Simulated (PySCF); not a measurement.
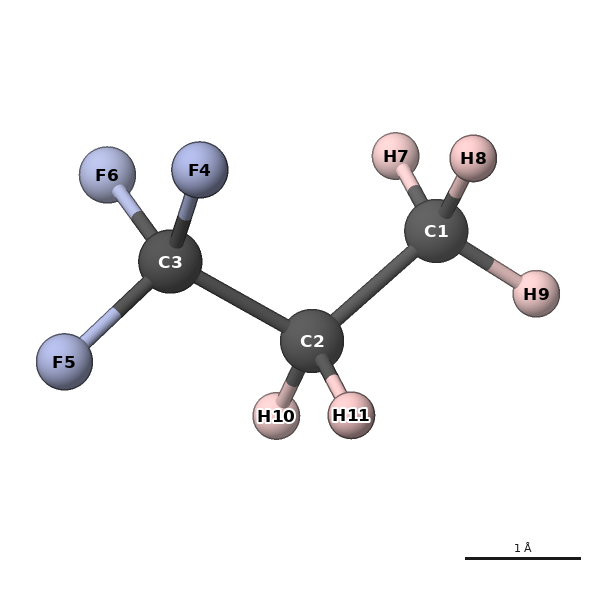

The atoms are numbered. The computed structure is the end point of a PBE0-D3(BJ)/def2-SVP optimisation. No frequency run is at hand to confirm it as a minimum.

Estimate the angles C2–C1–H7, C2–C1–H8, C2–C1–H9, C1–C2–C3, C1–C2–H10, C1–C2–H11, C3–C2–H10, C3–C2–H11, C2–C3–F4, C2–C3–F5, C2–C3–F6, F4–C3–F5, F4–C3–F6, F5–C3–F6.

```tsv
angle	degrees
C2–C1–H7	111.0
C2–C1–H8	111.0
C2–C1–H9	110.6
C1–C2–C3	113.1
C1–C2–H10	111.4
C1–C2–H11	111.5
C3–C2–H10	106.6
C3–C2–H11	106.8
C2–C3–F4	111.8
C2–C3–F5	111.4
C2–C3–F6	111.6
F4–C3–F5	107.4
F4–C3–F6	107.1
F5–C3–F6	107.3
```

Cost: the PBE0-D3(BJ)/def2-SVP geometry optimisation behind this (11 atoms in its input) took 38 s on one thread (processor not recorded).
